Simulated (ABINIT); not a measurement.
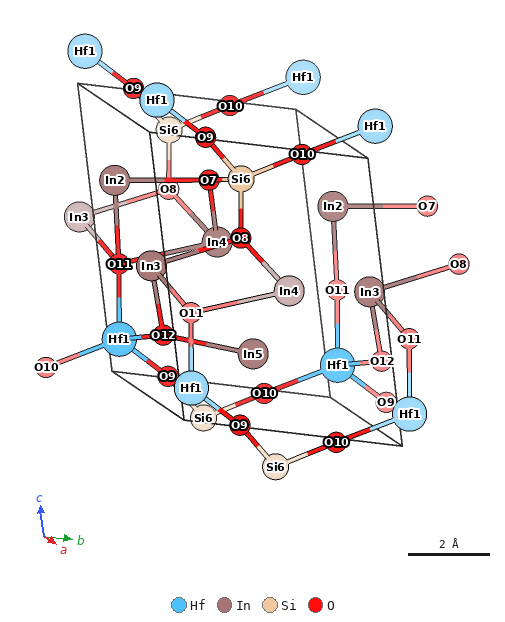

**Figure 1.** The structure as given in the input (ball-and-stick view of the cell of the calculation, seen slightly off an axis; neighbours outside the cell are drawn fainter; atoms are numbered from 1 in the order of the input).

Fields calculation, with input and output: HfIn₄SiO₆ (part 1 of 4)

- system: HfIn₄SiO₆ (P1, 12 atoms in the cell)
- method: Kohn-Sham DFT of a periodic cell, PBE, unnamed-code PAW PBE generated set soft_1, frozen core, no spin polarisation (ABINIT 10.8.3)

The structure was built on a prototype by a generator; it need not be a known phase.

## Input file
```
# Pseudopotentials
pp_dirpath "./"
pseudos "Hf.GGA_PBE-dft_soft_1.xml, In.GGA_PBE-dft_soft_1.xml, Si.GGA_PBE-dft_soft_1.xml, O.GGA_PBE-dft_soft_1.xml"

# Structure
acell 5.6986925986 6.1487103598 7.3079920741 Angstrom
rprim
     0.9999960344     0.0006685744     0.0027357152
    -0.1146679480     0.9934034363    -0.0009351554
    -0.3745461096    -0.1909649033     0.9073299386
ntypat 4
znucl 72 49 14 8
natom 12
typat 1 2 2 2 2 3 4 4 4 4 4 4
xred
     0.1179300000     0.0155600000     0.1329200000
     0.3884200000     0.9990100000     0.7289100000
     0.7586500000     0.0084200000     0.4958600000
     0.2346100000     0.4884100000     0.5330000000
     0.5964900000     0.4821100000     0.2052800000
     0.8677800000     0.4402900000     0.8554400000
     0.5531600000     0.3873800000     0.7929000000
     0.9345400000     0.3848300000     0.6559600000
     0.9841400000     0.2621800000     0.0034700000
     0.9908300000     0.6980600000     0.9845200000
     0.0866500000     0.0649300000     0.3937400000
     0.4868000000     0.1088300000     0.2179900000
chkprim 0
chksymtnons 0
tolsym 1.0e-6

# Plane-wave basis
ecut 435.382180 eV
pawecutdg 32.0
pawxcdev 0
pawovlp -1

# k points
kptopt 1
ngkpt 2 2 2
nshiftk 1
shiftk 0.0 0.0 0.0

# Exchange and correlation
ixc 11

# Bands and occupations
nband 71
occopt 3
tsmear 0.00183747

# SCF cycle
nstep 100
tolvrs 1.0e-9

# Output
iomode 3
prtwf 0
prteig 0
prtebands 0
prtvol 2
prtden 1
prtvha 1
prtvclmb 1
prtpot 1
```

Run on 4 threads of Arm Neoverse N1, 24 GiB of memory available, shared host.

Run as:
```bash
mpirun --bind-to none -np 4 abinit run.abi > log 2>&1
```

## Log
```
.Version 10.8.3 of ABINIT
 Symmetries : space group P1 (#  1); Bravais aP (primitive triclinic)
================================================================================
 Values of the parameters that define the memory need of the present run
     intxc =       0    ionmov =       0      iscf =      17    lmnmax =      40
     lnmax =      10     mgfft =      50  mpssoang =       4    mqgrid =    3194
     natom =      12  nloc_mem =       2    nspden =       1   nspinor =       1
    nsppol =       1      nsym =       1    n1xccc =       1    ntypat =       4
    occopt =       3   xclevel =       2
       mpw =        2389          nfft =       90000          nkpt =           8
Pmy_natom=         3
 PAW method is used; the additional fine FFT grid is defined by:
   mgfftf=        72    nfftf =    259200
================================================================================
================================================================================

--------------------------------------------------------------------------------
------------- Echo of variables that govern the present computation ------------
--------------------------------------------------------------------------------
 -outvars: echo values of preprocessed input variables --------
            acell      1.0768968287E+01  1.1619378608E+01  1.3810103550E+01 Bohr
              amu      1.78490000E+02  1.14820000E+02  2.80855000E+01
                       1.59994000E+01
          chkprim           0
      chksymtnons           0
             ecut      1.60000000E+01 Hartree
              ixc          11
         kptrlatt        2    0    0      0    2    0      0    0    2
          kptrlen      2.15379366E+01
            natom          12
            nband          71
            ngfft          40      45      50
          ngfftdg          60      60      72
             nkpt           8
            nstep         100
             nsym           1
           ntypat           4
           occopt           3
        pawecutdg      3.20000000E+01 Hartree
          pawovlp     -1.0000000000E+00
         pawxcdev           0
        prtebands           0
           prteig           0
           prtpot           1
         prtvclmb           1
           prtvha           1
           prtvol           2
            prtwf           0
            rprim      9.9999603440E-01  6.6857440000E-04  2.7357152000E-03
                      -1.1466794800E-01  9.9340343630E-01 -9.3515540000E-04
                      -3.7454610960E-01 -1.9096490330E-01  9.0732993860E-01
          spgroup           1
           tolsym      1.00000000E-06
           tolvrs      1.00000000E-09
           tsmear      1.83747000E-03 Hartree
            typat      1  2  2  2  2  3  4  4  4  4  4  4
           useylm           1
           xangst      2.9724745384E-01 -9.0007037065E-02  8.8310967788E-01
                      -4.8604246311E-01  5.0863378834E+00  4.8335384321E+00
                       2.9601013152E+00 -6.3768626058E-01  3.2997075920E+00
                      -4.6631032602E-01  2.2403365958E+00  3.5350442925E+00
                       2.4973948812E+00  2.6605902140E+00  1.3676895595E+00
                       2.2932677257E+00  1.4988372048E+00  5.6832143571E+00
                       7.0884013213E-01  1.2617352339E+00  5.2639259334E+00
                       3.2588262289E+00  1.4387218649E+00  4.3618700357E+00
                       5.4139384483E+00  1.6003417125E+00  3.6843944842E-02
                       2.4594305586E+00  2.8936636753E+00  6.5395490300E+00
                      -6.2972704363E-01 -1.5255941569E-01  2.6117729684E+00
                       2.1007030079E+00  3.6238436827E-01  1.4524028119E+00
            xcart      5.6171627938E-01 -1.7008864946E-01  1.6688354303E+00
                      -9.1848714083E-01  9.6117855835E+00  9.1340638557E+00
                       5.5937807907E+00 -1.2050523868E+00  6.2355436445E+00
                      -8.8119880586E-01  4.2336225960E+00  6.6802655557E+00
                       4.7193923538E+00  5.0277868377E+00  2.5845586927E+00
                       4.3336479349E+00  2.8323918244E+00  1.0739718650E+01
                       1.3395137168E+00  2.3843340354E+00  9.9473783612E+00
                       6.1582890646E+00  2.7187902961E+00  8.2427397643E+00
                       1.0230860930E+01  3.0242075446E+00  6.9624965149E-02
                       4.6476501814E+00  5.4682318468E+00  1.2357956654E+01
                      -1.1900116465E+00 -2.8829551358E-01  4.9355356133E+00
                       3.9697533568E+00  6.8480720835E-01  2.7446435390E+00
             xred      1.1793000000E-01  1.5560000000E-02  1.3292000000E-01
                       3.8842000000E-01  9.9901000000E-01  7.2891000000E-01
                       7.5865000000E-01  8.4200000000E-03  4.9586000000E-01
                       2.3461000000E-01  4.8841000000E-01  5.3300000000E-01
                       5.9649000000E-01  4.8211000000E-01  2.0528000000E-01
                       8.6778000000E-01  4.4029000000E-01  8.5544000000E-01
                       5.5316000000E-01  3.8738000000E-01  7.9290000000E-01
                       9.3454000000E-01  3.8483000000E-01  6.5596000000E-01
                       9.8414000000E-01  2.6218000000E-01  3.4700000000E-03
                       9.9083000000E-01  6.9806000000E-01  9.8452000000E-01
                       8.6650000000E-02  6.4930000000E-02  3.9374000000E-01
                       4.8680000000E-01  1.0883000000E-01  2.1799000000E-01
            znucl       72.00000   49.00000   14.00000    8.00000

================================================================================

 chkinp: Checking input parameters for consistency.

================================================================================
== DATASET  1 ==================================================================

--- !DatasetInfo
iteration_state: {dtset: 1, }
dimensions: {natom: 12, nkpt: 8, mband: 71, nsppol: 1, nspinor: 1, nspden: 1, mpw: 2389, }
cutoff_energies: {ecut:  16.0, pawecutdg:  32.0, }
electrons: {nelect:   1.18000000E+02, charge:   0.00000000E+00, occopt:   3.00000000E+00, tsmear:   1.83747000E-03, }
meta: {optdriver: 0, ionmov: 0, optcell: 0, iscf: 17, paral_kgb: 0, }
...

 Exchange-correlation functional for the present dataset will be:
  GGA: Perdew-Burke-Ernzerhof functional - ixc=11
  J.P.Perdew, K.Burke, M.Ernzerhof, PRL 77, 3865 (1996)

 Real(R)+Recip(G) space primitive vectors, cartesian coordinates (Bohr,Bohr^-1):
 R(1)= 10.7689256  0.0071999  0.0294608  G(1)=  0.0927417  0.0107433  0.0405449
 R(2)= -1.3323703 11.5427306 -0.0108659  G(2)= -0.0001077  0.0866393  0.0181904
 R(3)= -5.1725206 -2.6372451 12.5303204  G(3)= -0.0002181  0.0000499  0.0797269
 Unit cell volume ucvol=  1.5592285E+03 bohr^3
 Angles (23,13,12)=  9.84881728E+01  1.11850750E+02  9.65462895E+01 degrees

 Coarse grid specifications (used for wave-functions):

 getcut: wavevector=  0.0000  0.0000  0.0000  ngfft=  40  45  50
         ecut(hartree)=     16.000   => boxcut(ratio)=   2.01096

 Fine grid specifications (used for densities):

 getcut: wavevector=  0.0000  0.0000  0.0000  ngfft=  60  60  72
         ecut(hartree)=     32.000   => boxcut(ratio)=   2.02797

--- Pseudopotential description ------------------------------------------------
- pspini: atom type   1  psp file is ./Hf.GGA_PBE-dft_soft_1.xml
 Pseudopotential format is: paw10
 basis_size (lnmax)= 10 (lmn_size= 40), orbitals=   0   0   0   1   1   2   2   3   3   3
 Spheres core radius: rc_sph= 2.63805767
 Shapefunction is NUMERIC type: directly read from atomic data file
 Radius for shape functions =  2.63805767
 Compensation charge density is not taken into account in XC energy/potential

- pspini: atom type   2  psp file is ./In.GGA_PBE-dft_soft_1.xml
 Pseudopotential format is: paw10
 basis_size (lnmax)=  7 (lmn_size= 25), orbitals=   0   0   1   1   2   2   3
 Spheres core radius: rc_sph= 2.63805767
 Shapefunction is NUMERIC type: directly read from atomic data file
 Radius for shape functions =  2.63805767
 Compensation charge density is not taken into account in XC energy/potential

- pspini: atom type   3  psp file is ./Si.GGA_PBE-dft_soft_1.xml
 Pseudopotential format is: paw10
 basis_size (lnmax)=  5 (lmn_size= 13), orbitals=   0   0   1   1   2
 Spheres core radius: rc_sph= 2.63805767
 Shapefunction is NUMERIC type: directly read from atomic data file
 Radius for shape functions =  2.63805767
 Compensation charge density is not taken into account in XC energy/potential

- pspini: atom type   4  psp file is ./O.GGA_PBE-dft_soft_1.xml
 Pseudopotential format is: paw10
 basis_size (lnmax)=  5 (lmn_size= 13), orbitals=   0   0   1   1   2
 Spheres core radius: rc_sph= 1.79523982
 Shapefunction is NUMERIC type: directly read from atomic data file
 Radius for shape functions =  1.79523982
 Compensation charge density is not taken into account in XC energy/potential

   2.86240277E+04                                ecore*ucvol(ha*bohr**3)
--------------------------------------------------------------------------------

================================================================================

--- !BeginCycle
iteration_state: {dtset: 1, }
solver: {iscf: 17, nstep: 100, nline: 4, wfoptalg: 10, }
tolerances: {tolvrs: 1.00E-09, }
...

     iter   Etot(hartree)      deltaE(h)  residm     nres2
 ETOT  1  -639.02404533046    -6.390E+02 1.614E+00 4.256E+01
 ETOT  2  -642.41038925878    -3.386E+00 1.805E-01 1.269E+01
 ETOT  3  -642.36617238764     4.422E-02 1.070E-01 2.403E+00
 ETOT  4  -642.36915008130    -2.978E-03 3.227E-02 1.005E+00
 ETOT  5  -642.36433842858     4.812E-03 1.195E-01 6.365E-02
 ETOT  6  -642.36564653284    -1.308E-03 1.538E-02 2.889E-02
 ETOT  7  -642.36609230691    -4.458E-04 1.259E-02 9.246E-03
 ETOT  8  -642.36609638932    -4.082E-06 1.249E-02 1.378E-03
 ETOT  9  -642.36611914510    -2.276E-05 7.606E-03 5.370E-04
 ETOT 10  -642.36612320956    -4.064E-06 9.279E-03 1.880E-04
 ETOT 11  -642.36612380133    -5.918E-07 4.980E-03 5.134E-05
 ETOT 12  -642.36612486261    -1.061E-06 7.487E-03 1.056E-05
 ETOT 13  -642.36612498963    -1.270E-07 3.308E-03 4.912E-06
 ETOT 14  -642.36612506258    -7.294E-08 5.908E-03 1.743E-06
 ETOT 15  -642.36612508712    -2.454E-08 2.305E-03 4.456E-07
 ETOT 16  -642.36612509619    -9.072E-09 4.173E-03 8.733E-08
 ETOT 17  -642.36612509773    -1.537E-09 1.541E-03 2.141E-08
 ETOT 18  -642.36612509803    -3.008E-10 3.401E-03 8.314E-09
 ETOT 19  -642.36612509812    -8.902E-11 1.248E-03 1.249E-09
 ETOT 20  -642.36612509813    -1.694E-11 2.750E-03 6.436E-10

 At SCF step   20       nres2   =  6.44E-10 < tolvrs=  1.00E-09 =>converged.

 Cartesian components of stress tensor (hartree/bohr^3)
  sigma(1 1)=  1.08230314E-06  sigma(3 2)=  3.33623580E-06
  sigma(2 2)=  6.66369470E-06  sigma(3 1)=  2.00337976E-06
  sigma(3 3)= -3.94954783E-06  sigma(2 1)= -3.14221485E-07
```

The ABINIT run behind this (12 atoms in its input) took 2.5 min on 4 MPI ranks of Arm Neoverse N1. The machine was shared with other jobs.
